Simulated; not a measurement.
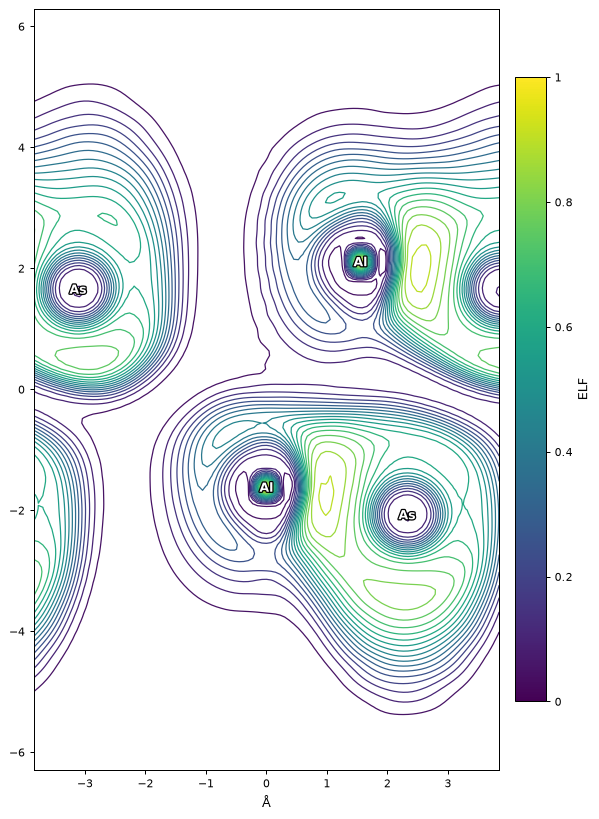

Figure. AlAs (slab). ELF on the (110) plane of the calculation cell, a cut from vacuum to vacuum.

A point of a scan over the structure, not its minimum; PAW files of the earlier set (soft_1).

All numbers below come from DFT PBE+D3(BJ), scalar-relativistic, plane waves, PAW.

Core electrons are frozen (PAW), and the valence fields are smoothed inside the atomic spheres.

Question: Interpret the plot.

Answer:
- The plane passes through Al and As nuclei.
- Al–As (2.38 Å): the ELF peaks at about 0.90 between the atoms; a covalent bond.
- The ELF also peaks beside As, away from the bonds: lone-pair regions.

Question: Metal or insulator at this level of theory?

Answer: It is gapped, with a Kohn–Sham gap of 1.1 eV on the k-point mesh, an upper bound to the gap of this method.

Run time: the PBE+D3(BJ) single point behind this (4 atoms in its input) took 20 s on one thread of Arm Neoverse V2, with a peak memory of 0.43 GiB. The host was shared with other jobs. The program was a development build.
